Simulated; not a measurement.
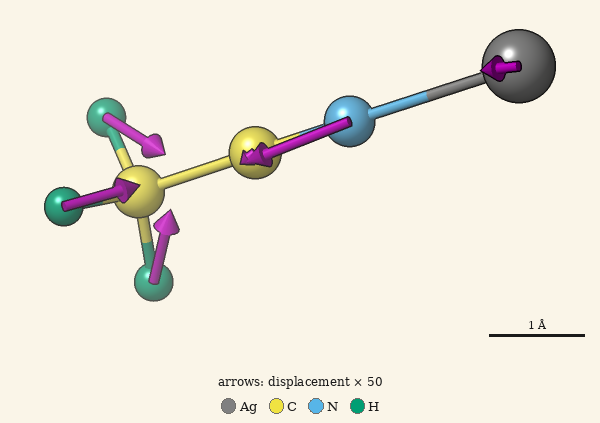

This is a relaxation of C2H3AgN (charge +1). The starting structure is drawn; purple arrows show the displacements, magnified 50 times. The two geometries are superimposed by the best rigid fit.

The picture is a ball-and-stick view, seen at a tilt.

Level of theory: RKS PBE0-D4/def2-TZVP.

Input file:
```yaml
crystal:
  periodic: [false, false, false]
  atoms:
    - {symbol: Ag, position_ang: [-3.554869, 0.627190, -0.157483]}
    - {symbol: C, position_ang: [1.072635, -0.189025, 0.046114]}
    - {symbol: C, position_ang: [-0.348907, 0.060836, -0.010751]}
    - {symbol: N, position_ang: [-1.497341, 0.262787, -0.058768]}
    - {symbol: H, position_ang: [1.327835, -1.055467, -0.597917]}
    - {symbol: H, position_ang: [1.625266, 0.703910, -0.311339]}
    - {symbol: H, position_ang: [1.375382, -0.410330, 1.090145]}
basis:
  gaussian: {orbitals: def2-TZVP}
total_charge: 1
hamiltonian: {xc: pbe0, dispersion: d4}
relax: {f_tol: 0.005, max_steps: 200}
```

Command:
```bash
dft run in.yaml --threads 4 --pin off --events-out ev --progress --plain --max-ram 9574MiB
```

What did the optimiser do to the structure, and how much energy did it gain?

Over 3 geometry steps the energy falls by 1.05 kcal/mol. The largest force component goes from 2.7 to 0.003 eV/Å. The largest move after the best rigid fit is that of N4, 0.026 Å. Largest moves by element: N 0.026 Å, H 0.020 Å, Ag 0.010 Å, C 0.004 Å. Among the contacts that change: C3–N4 1.167 → 1.145 Å, C2–H5 1.109 → 1.092 Å, Ag1–N4 2.092 → 2.108 Å, C2–C3 1.444 → 1.439 Å.

Cost: the PBE0-D4/def2-TZVP relaxation behind this (7 atoms in its input) took 14 s of wall time on 4 threads of Intel Xeon Platinum 8375C. The host was shared, and the program was a development build.
